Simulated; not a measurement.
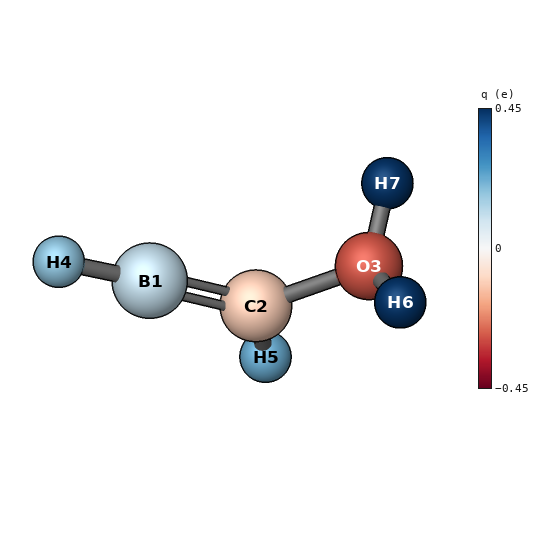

Atoms are coloured by their Mulliken charges. The species has charge +1 and is a spin singlet. Computed geometry: PBE0-D4/def2-TZVP optimisation. No frequency run is at hand to confirm it as a minimum. Properties computed with RKS PBE0-D4/def2-TZVP.

Which atom carries the highest charge (most positive or least negative)?

H6, H7 (0.44 e).

And the lowest?

O3 (−0.28 e).

List the Mulliken charges.

```tsv
atom	value (e)
B1	0.11
C2	−0.11
O3	−0.28
H4	0.18
H5	0.22
H6	0.44
H7	0.44
```

Mulliken values depend strongly on the basis set and can even reverse the polarity of a bond.

The PBE0-D4/def2-TZVP relaxation behind this (7 atoms in its input) took 21 s on 2 threads of Arm Neoverse V1. The host was shared with other jobs. The program was a development build.
